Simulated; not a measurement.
# C₂H₆AlO···H₂ (doublet): what the fields show

The calculation's input:

```
crystal:
  periodic: [false, false, false]
  atoms:
    - { symbol: Al, position_ang: [0.0, 0.0, 0.0] }
    - { symbol: H, position_ang: [0.0, 0.0, 1.81] }
    - { symbol: C, position_ang: [1.706, 0.0, -0.985] }
    - { symbol: H, position_ang: [2.0356, -1.0462, -1.1552] }
    - { symbol: H, position_ang: [1.5695, 0.508, -1.9624] }
    - { symbol: C, position_ang: [2.7598, 0.7369, -0.1745] }
    - { symbol: H, position_ang: [3.6837, 0.1238, -0.1234] }
    - { symbol: H, position_ang: [2.9879, 1.7088, -0.6598] }
    - { symbol: H, position_ang: [2.3786, 0.9171, 0.8522] }
    - { symbol: O, position_ang: [-1.5415, 0.0, -0.89] }
    - { symbol: H, position_ang: [-2.0512, -0.8467, -0.6815] }
    - { symbol: H, position_ang: [0.0, 0.0, 2.77] }
magnetization:
  spin_polarized: true
  initial_magnetization: 1
basis:
  gaussian: { orbitals: def2-SVP }
hamiltonian:
  xc: hf
relax:
  f_tol: 0.15
  max_steps: 25
  restrain:
    - { distance: [1, 11], at: 0.66, k: 30.0 }
    - { distance: [0, 1], at: 2.76, k: 30.0 }
output:
  orbitals: {}
```

Command:

```sh
dft run input.yaml --threads 2 --pin off --max-ram 3072MiB --backend cpu --events-out ev --progress --plain --runs-dir out
```

The fields are those of the run's last geometry, not of the input's.

Not at a stationary point (largest force 1.6 eV/Å).

These are results of UHF/def2-SVP, not measurements.

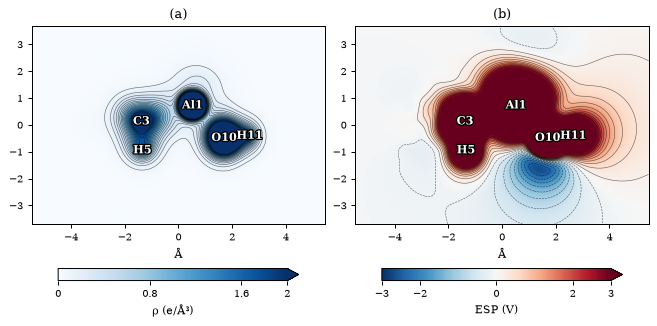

Figure 1. (a) total electron density; (b) electrostatic potential on the plane of atoms C3, Al1 and O10.

Q: Read the bonding off the picture.

A:
- The section cuts through Al, C, H and O sites.
- Al–O (1.70 Å): ρ at the midpoint is about 0.83 e/Å³.
- C–Al (1.99 Å): ρ at the midpoint is about 0.72 e/Å³.
- O–H (0.94 Å): ρ is about 3.8 e/Å³ halfway.
- C–H (1.10 Å): ρ is about 1.9 e/Å³ halfway.
- Outside the dense part of the complex the potential is most negative (−2.7 V) near O10.

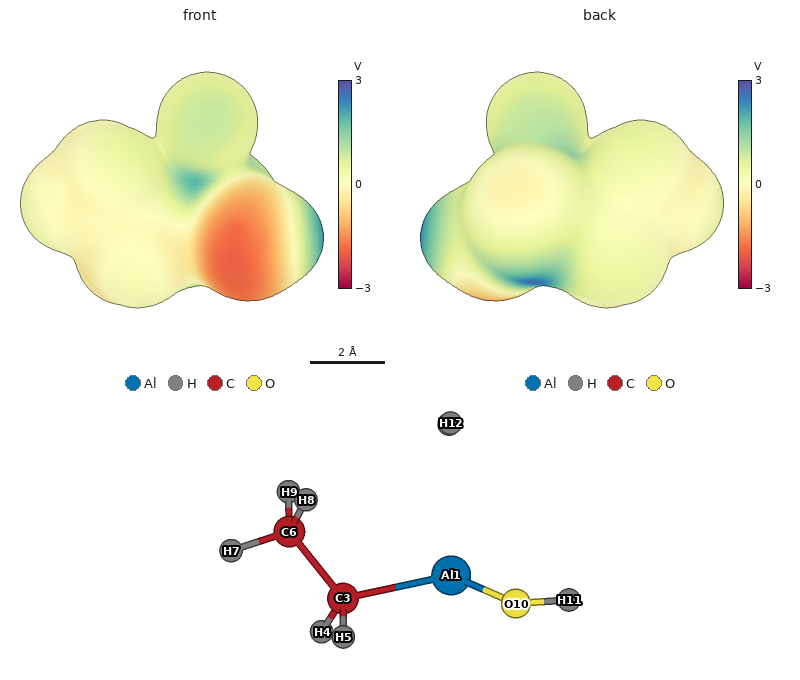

Figure 2. The electrostatic potential painted on the density surface at 0.002 e/bohr³, seen from the front and from behind; red is negative and blue positive. The bare structure is drawn below in the same view.

Q: Describe the electrostatic potential map.

A: The most negative region (about −1.9 V) lies over O10, the most positive (about +2.5 V) over Al1. O10 is the likeliest acceptor of a hydrogen bond.

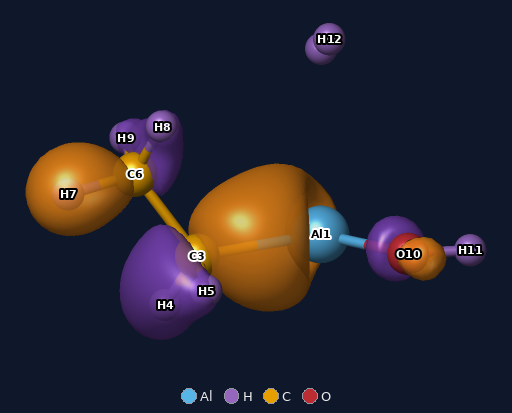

Figure 3. The HOMO−1 (α) at ±0.15 Å⁻³ᐟ² (orange and purple are the two phases), seen across its widest extent.

Q: What is the character of this orbital?

A: Its weight (Hirshfeld) is mainly on C3 (about 35 %), Al1 (about 25 %), C6 (about 10 %) and H7 (about 10 %). Its energy is −11.62 eV.

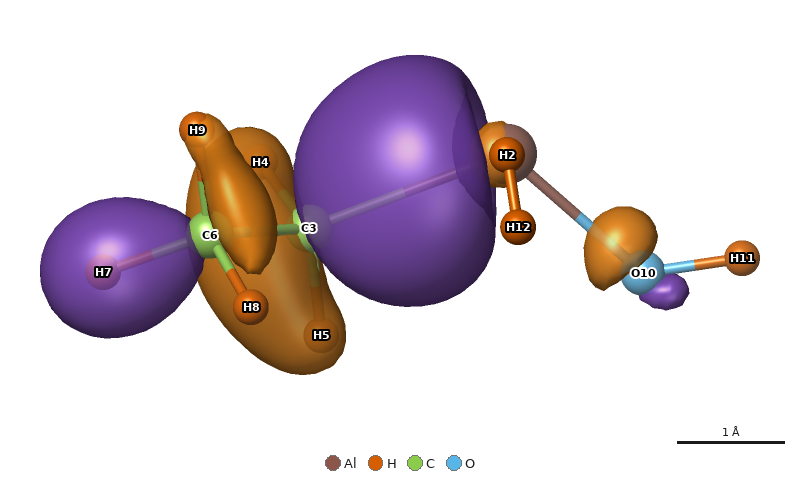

Figure 4. The HOMO (β) at ±0.15 Å⁻³ᐟ² (orange and purple are the two phases), seen from one side.

Q: Where does this orbital lie, and at what energy?

A: It lies mainly on C3 (about 40 %), Al1 (about 25 %), C6 (about 10 %) and H7 (about 5 %). Its energy is −10.67 eV.

Run time: the run behind this (12 atoms in its input) took 17 s (wall time) on 2 threads of AMD EPYC 9R45 (Zen 5), with a peak memory of 0.24 GiB. The host was shared, and the program was a development build.
